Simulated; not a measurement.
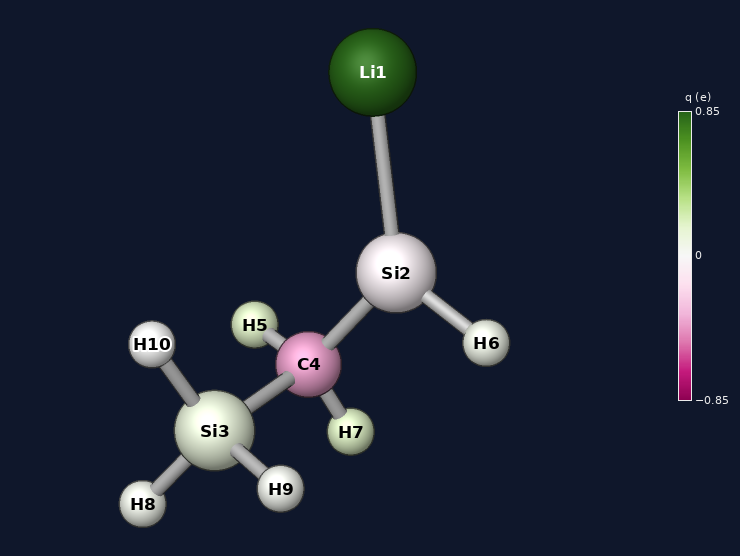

Atoms are coloured by their Mulliken charges. Charge +1, singlet. The computed structure is the end point of a PBE0-D4/def2-TZVP optimisation. No frequency run is at hand to confirm it as a minimum. Properties computed with RKS PBE0-D4/def2-TZVP.

List the Mulliken charges.

| atom | value (e) |
| --- | --- |
| Li1 | 0.83 |
| Si2 | −0.05 |
| Si3 | 0.11 |
| C4 | −0.40 |
| H5 | 0.18 |
| H6 | 0.06 |
| H7 | 0.19 |
| H8 | 0.05 |
| H9 | 0.03 |
| H10 | 0.00 |

Mulliken values depend strongly on the basis set and can even reverse the polarity of a bond.

Cost: the PBE0-D4/def2-TZVP run behind this (10 atoms in its input) took 21 s of wall time on 2 threads of Arm Neoverse V1. The host was shared, and the program was a development build.
